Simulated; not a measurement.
# Single-point calculation, with input and output: LaHg₂

LaHg₂ (3 atoms in the cell), computed with DFT, PBEsol, plane waves, PAW, no spin polarisation.

Figures and captions count atoms from 1; the log counts them from 0 in places.

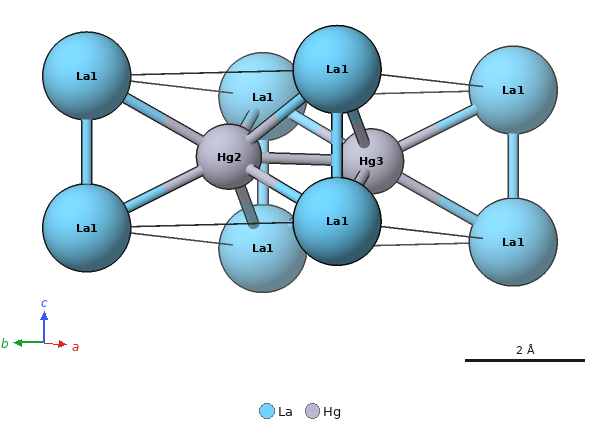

**Figure 1.** The input geometry (ball-and-stick view of the cell of the calculation, seen at an oblique angle; atoms are numbered from 1 in the order of the input). An atom can appear more than once, as a periodic image.

Results in brief

- outcome: converged
- space group (tolerance 0.01 Å): P6/mmm (191)
- electrons treated: 51
- free energy: −33490.6221 eV
- Fermi energy: 29.494 eV
- pressure: 152.12 GPa
- largest force (length of the vector): under 0.001 eV/Å
- hardware: 1 thread of Arm Neoverse V1, 24 GiB of memory available, shared host
- wall time: 3.2 s
- peak memory: 0.31 GiB

Notes

Settings chosen away from the usual ones: hamiltonian.xc = "pbesol", magnetization = null, kpoints.mp_grid.grid = [4, 4, 5]. These settings are looser than, or depart from, a standard set-up, so the numbers are not reference values for this system. Spin–orbit coupling is left out, which matters for Hg.

Input file
```yaml
crystal:
  lattice:
    - [4.3590550905, 0.0, 0.0]
    - [-2.1795275453, 3.7750524449, 0.0]
    - [0.0, 0.0, 2.5899560982]
  atoms:
    - { symbol: La, position: [0.0, 0.0, 0.0] }
    - { symbol: Hg, position: [0.3333333333, 0.6666666667, 0.5] }
    - { symbol: Hg, position: [0.6666666667, 0.3333333333, 0.5] }
kpoints:
  mp_grid: { grid: [4, 4, 5] }
  band_path:
    path:
      - [0.0, 0.0, 0.0]
      - [0.5, 0.0, 0.0]
      - [0.3333333333, 0.3333333333, 0.0]
      - [0.0, 0.0, 0.0]
      - [0.0, 0.0, 0.5]
      - [0.5, 0.0, 0.5]
      - [0.3333333333, 0.3333333333, 0.5]
      - [0.0, 0.0, 0.5]
      - [0.5, 0.0, 0.5]
    npoints: 6
scf:
  occupations: { method: fermi_dirac, width: 0.05 }
hamiltonian:
  xc: pbesol
  pseudopotentials: { kind: paw }
output:
  forces: true
  stress: true
  eigenvalues: true
  populations: true
```

Command:
```bash
dft run input.yaml --threads 1 --pin off --max-ram 3072MiB --backend cpu --events-out ev --progress --plain --runs-dir out
```

The program's output
```
La: projections on atomic orbitals take those of the free atom [Kr 4d10] 4f0 5s2 5p6 5d1 6s2, of charge +0.00 (hamiltonian.pseudopotentials.projection_atoms); the dataset's partial waves leave at most 1.9e-5 of an orbital's norm unspanned inside its sphere
Engine: dft, aarch64-unknown-linux-gnu
Pseudopotentials: kind: paw
Pseudopotential: La, paw, valence charge 11, recommended cutoff 420 eV (normal), La.paw
Pseudopotential: Hg, paw, valence charge 20, recommended cutoff 420 eV (normal), Hg.paw
Functional definition: PBEsol
  exchange = pbesol_x
  correlation = pbesol_c
Crystal: 3 atoms, lattice volume = 42.619 Å³
Basis set: ecut = 420 eV, 855 PW (Γ), exchange–correlation on 60×60×36 points (8 copies of the dense FFT grid, shifted against one another)
Bands: 31, of which v1, the nominal top of the filled ones, is band 26 counted from 1 (25 counted from 0)
Symmetry: 24 space group operations
Space group: P6/mmm (ITA 191), of the structure as read, at distance tolerance 3.5e-5 Å
k-points: 12 of 80
Non-local potential: La, projectors of the file, l = 0: 3, l = 1: 2, l = 2: 2, l = 3: 3
Non-local potential: Hg, projectors of the file, l = 0: 3, l = 1: 2, l = 2: 2, l = 3: 1
PAW form: soft (Blöchl's): semilocal exchange-correlation on the pseudo side does not see the compensation charge
PAW frozen core: La, regenerated for the run's functional, and the local potential with it (the file was generated under x = pbe(κ = 0.804, μ = 0.2195149727645171), c = pbe(β = 0.06672455060314922))
PAW frozen core: Hg, regenerated for the run's functional, and the local potential with it (the file was generated under x = pbe(κ = 0.804, μ = 0.2195149727645171), c = pbe(β = 0.06672455060314922))
PAW one-centre angular grid: La, 590 points (default); XC on 64 Gauss nodes
PAW one-centre angular grid: Hg, 590 points (default); XC on 64 Gauss nodes
Initial density: superposition of atomic densities (neutral atoms: chi_scale 0, normalization atom), corrected by the library's trained network
Initial wavefunctions: pseudopotential atomic-orbital guess
Functional: x = pbesol(κ = 0.804, μ = 0.12345679012345678), c = pbesol(β = 0.046)
SCF iter   1: F=—  HF=-33490.664547 eV  |F-HF|=—  |Δ(HF+E_count)|=         —  Δρ=1.57e-2  dr2=1.14e-1  ethr=1.77e-3  ⟨swp⟩=4.4  Hψ=1505  notcnv=0
preconditioner: auto → none  [insulator: Δε(μ)=0.248 eV  Ē_g=13.728 eV  σ=0.050 eV  W_gap=0.70  n_scr=8 (ndim 8)  ℏωp=33.7 eV  f_vac=0.000  D(μ)=1.15/eV (n_scr^D=6)  ε∞_Penn≈7.0]
SCF iter   2: F=—  HF=-33490.628812 eV  |F-HF|=—  |Δ(HF+E_count)|=   3.57e-2  Δρ=7.59e-3  dr2=2.45e-2  ethr=2.23e-4  ⟨swp⟩=2.9  Hψ=775  notcnv=0  defer=8
SCF iter   3: F=—  HF=-33490.625034 eV  |F-HF|=—  |Δ(HF+E_count)|=   3.78e-3  Δρ=4.16e-3  dr2=1.16e-2  ethr=4.80e-5  ⟨swp⟩=2.2  Hψ=628  notcnv=0  defer=8
SCF iter   4: F=—  HF=-33490.622149 eV  |F-HF|=—  |Δ(HF+E_count)|=   2.88e-3  Δρ=1.28e-3  dr2=3.51e-4  ethr=2.27e-5  ⟨swp⟩=2.1  Hψ=688  notcnv=0  defer=8
SCF iter   5: F=—  HF=-33490.622066 eV  |F-HF|=—  |Δ(HF+E_count)|=   8.31e-5  Δρ=2.62e-4  dr2=1.03e-5  ethr=6.89e-7  ⟨swp⟩=2.2  Hψ=571  notcnv=0  defer=8
SCF iter   6: F=—  HF=-33490.622080 eV  |F-HF|=—  |Δ(HF+E_count)|=   1.38e-5  Δρ=4.42e-5  dr2=2.22e-7  ethr=2.03e-8  ⟨swp⟩=2.5  Hψ=651  notcnv=0  defer=8
SCF iter   7: F=-33490.622080 eV  HF=-33490.622080 eV  |F-HF|=4.73e-10  |Δ(HF+E_count)|=   2.32e-8  Δρ=8.00e-6  dr2=7.05e-9  ethr=1.96e-10  ⟨swp⟩=8.8  Hψ=1658  notcnv=0
SCF 1 converged in 7 iterations: F = -33490.622080 eV  dr2 = 7.05e-9
  greatest PAW one-centre occupation: 1.000 electrons in one spin orbital (limit 2), on the Hg atom at site 2 (counted from 0), in its partial waves of l = 0
```

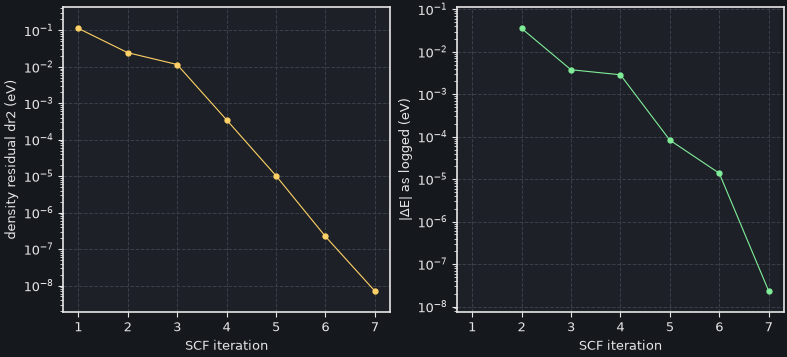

**Figure 2.** Convergence of the self-consistent field: density residual dr2 and size of the energy change against the SCF iteration. The residual falls at every step.

```
NSCF: frozen V_eff on 49 k-points
SCF converged after 7 iterations
Free energy (F): -33490.622080 eV
Harris-Foulkes:  -33490.622080 eV  (|F-HF|=4.73e-10)
Internal energy: -33490.614144 eV  (E = F + TS)
E sigma→0 (E₀):  -33490.618112 eV
Entropy (-TS):   -0.007936 eV (-2.645 meV/atom)
Fermi energy:    29.493579 eV
--- Per-component energies (eV) ---
  E_band       = -151.657894
  E_kinetic    = 1463.215848
  E_local      = -3872.386536  (includes V_loc(G=0)·N_el)
  E_nonlocal   = 244.388721
  E_hartree    = 1834.539140
  E_xc         = -602.359674
  E_vxc        = -705.346050  (∫ρ·V_xc dr)
  E_paw        = -24930.232093  (= ΣΔE_a)
  E_vpaw       = -950.608766  (= ΣTr[D̂ρ^β])
  E_aug_tail   = 0.001828  (compensation charges beyond the density's cutoff)
  E_ewald      = -7628.608191
  E_core_change = 0.826812  (= ΣΔE_core)
  E_smearing   = -0.007936  (= −TS)
  E_closure    = 0.000000  (closes the sum)
  Σ components = -33490.622080   (vs F -33490.622080, Δ=0.00e0)
--- Forces (eV/Å), atoms counted from 1 ---
  atom   1  La     0.00000000     0.00000000     0.00000000
  atom   2  Hg     0.00000000    -0.00000000     0.00000000
  atom   3  Hg    -0.00000000     0.00000000     0.00000000
  max |Σ_I F_I| component: 9.25e-18 eV/Å
--- Stress (GPa, compression-positive) ---
      149.858338       0.000000       0.000000
        0.000000     149.858338       0.000000
        0.000000       0.000000     156.657068
  P = ⅓ Tr σ = 152.1246 GPa (1521.246 kbar)
--- Band table (eV; the first three rows and the last of 12) ---
  k-point 0: bands = ["-88.0670", "-88.0354", "-36.6761", "-36.6761", "-36.4052", "-36.4052", "-36.3229", "-36.2724", "-3.8422", "11.4684", "11.4684", "16.5366", "17.6248", "17.7481", "17.8915", "18.7315", "18.7315", "20.2292", "20.2292", "21.1795", "21.1795", "21.4552", "21.4552", "25.4418", "25.4418", "28.4506", "29.6060", "31.6350", "31.6350", "32.6240", "33.5419"]
  k-point 1: bands = ["-88.0622", "-88.0307", "-36.6661", "-36.6661", "-36.4254", "-36.3967", "-36.3967", "-36.3708", "-3.2152", "12.0155", "12.0155", "13.5538", "18.2218", "18.4773", "18.4875", "18.4875", "19.3142", "19.3142", "19.3957", "20.2603", "20.2603", "21.4361", "21.4361", "27.2155", "27.2155", "28.8592", "31.2660", "31.2660", "32.1937", "32.7714", "33.4646"]
  k-point 2: bands = ["-88.0545", "-88.0231", "-36.6499", "-36.6499", "-36.5890", "-36.5278", "-36.3830", "-36.3830", "-1.8762", "9.2221", "13.1508", "13.1508", "17.3751", "17.3751", "18.9742", "19.0155", "19.0155", "19.2414", "19.2414", "20.9107", "20.9107", "22.4920", "22.6530", "29.0117", "29.6669", "29.6669", "30.0373", "30.0373", "30.2156", "33.0162", "33.1484"]
  k-point 11: bands = ["-88.0441", "-88.0336", "-36.6740", "-36.5686", "-36.5667", "-36.5481", "-36.4675", "-36.3586", "-1.8659", "9.4541", "12.7813", "12.7894", "17.5120", "18.0091", "18.2447", "18.4967", "19.4109", "19.5377", "20.1773", "21.0556", "21.0878", "22.0840", "24.5532", "24.7196", "27.7222", "28.6963", "30.2470", "31.9977", "32.1088", "32.7542", "33.2077"]
--- Löwdin populations: 3 sites ---
  site symbol       q [e]
     0     La     12.9690
     1     Hg     18.7377
     2     Hg     18.7377
  spilling = 0.010894 (of n_electrons = 51.000000)
```

File populations.tsv
```
# site	symbol	l	j	q
# orbitals = lowdin
# n_electrons = 51.000000
# spilling = 0.010894
# projection_atom_La: [Kr 4d10] 4f0 5s2 5p6 5d1 6s2
0	La	0_5S	-	1.808177
0	La	0_6S	-	0.783448
0	La	1_5P	-	5.719892
0	La	2_5D	-	4.128042
0	La	3_4F	-	0.529487
1	Hg	0_5S	-	1.940260
1	Hg	0_6S	-	1.087155
1	Hg	1_5P	-	5.984507
1	Hg	2_5D	-	9.725766
2	Hg	0_5S	-	1.940260
2	Hg	0_6S	-	1.087155
2	Hg	1_5P	-	5.984507
2	Hg	2_5D	-	9.725766
```
